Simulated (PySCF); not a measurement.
## Electronic structure of C4H6F2O (SMILES CO/C(F)=C(\C)F) in real space

Input

```
{"job": {"kind": "uv", "xc": "CAM-B3LYP", "basis": "def2-SVPD", "dynamic": true, "nstates": 6, "ntriplets": 0}, "charge": 0, "multiplicity": 1}
C     -2.117196    -0.039140     0.037150
O     -0.967413    -0.621223    -0.554319
C     -0.099466     0.238881    -1.083963
F     -0.594043     0.996250    -2.062955
C      1.183402     0.326967    -0.716860
C      1.836764    -0.441504     0.367377
F      1.988379     1.153790    -1.397390
H     -2.725422    -0.864384     0.426606
H     -1.833057     0.631661     0.866024
H     -2.701817     0.525971    -0.704353
H      2.305890     0.240340     1.095009
H      1.104428    -1.071776     0.885920
H      2.632268    -1.087809    -0.038444
```

Launched as:

```sh
OMP_NUM_THREADS=1 python probes_run.py task.json out
```

Geometry: PBE0-D3(BJ)/def2-SVP.

These are results of PySCF, CAM-B3LYP/def2-SVPD, SCF density, gas phase, not measurements.

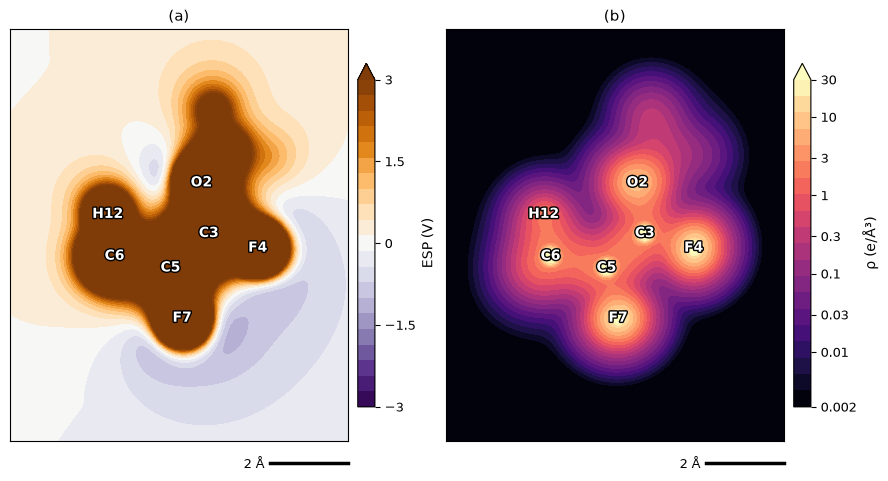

Figure 1. (a) molecular electrostatic potential; (b) electron density on the plane of atoms C5, C6 and H12.

**What do the fields say about this system?**

Atoms in the plane: O, C, F and H.
C–O (1.33 Å): ρ is about 2.5 e/Å³ halfway.
C–F (1.33 Å): ρ is about 2.4 e/Å³ halfway.
C–C (1.34 Å): ρ is about 2.3 e/Å³ halfway.
C–H (1.10 Å): the density is about 1.9 e/Å³ at the midpoint.
C–C (1.48 Å): ρ is about 1.8 e/Å³ halfway.
In this plane, outside the dense part of the molecule, the potential is most negative (−1.1 V) near F7.

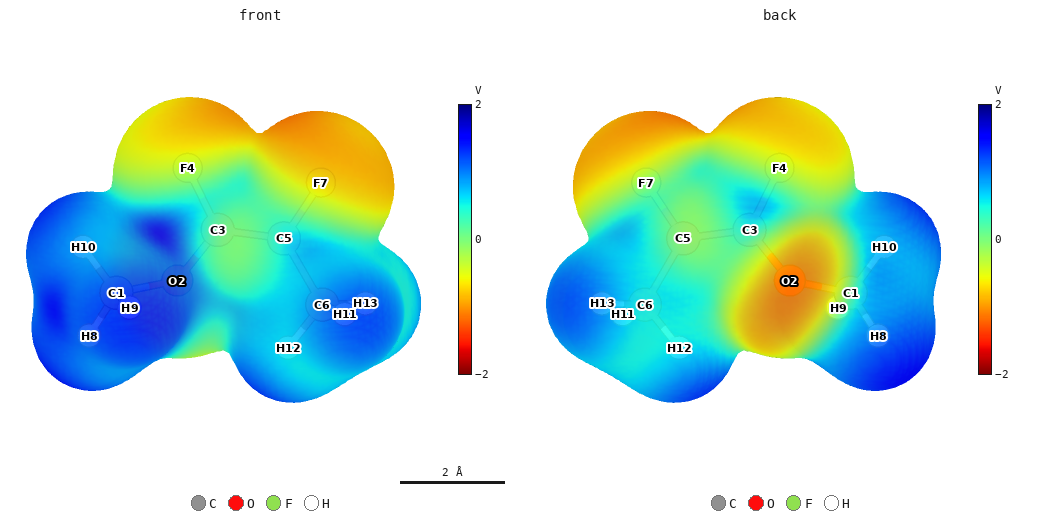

Figure 2. The electrostatic potential painted on the density surface at 0.004 e/bohr³, seen from the front and from behind; the colour scale runs from red (negative) to blue (positive).

**Which sites attract a positive test charge, and which a negative one?**

A positive charge is drawn to the negative regions and a negative charge to the positive ones. The most negative region (about −1.1 V) lies over O2 and F7, the most positive (about +1.5 V) over C1, C3 and H8.

**How polar is the molecule by this calculation?**

Its dipole moment is 2.86 D.

Cost: the TDDFT CAM-B3LYP/def2-SVPD run behind this (13 atoms in its input) took 89 s on one thread of Intel Xeon at 2.5 GHz, with a peak memory of 0.92 GiB. The host was shared with other jobs, which can slow a run.
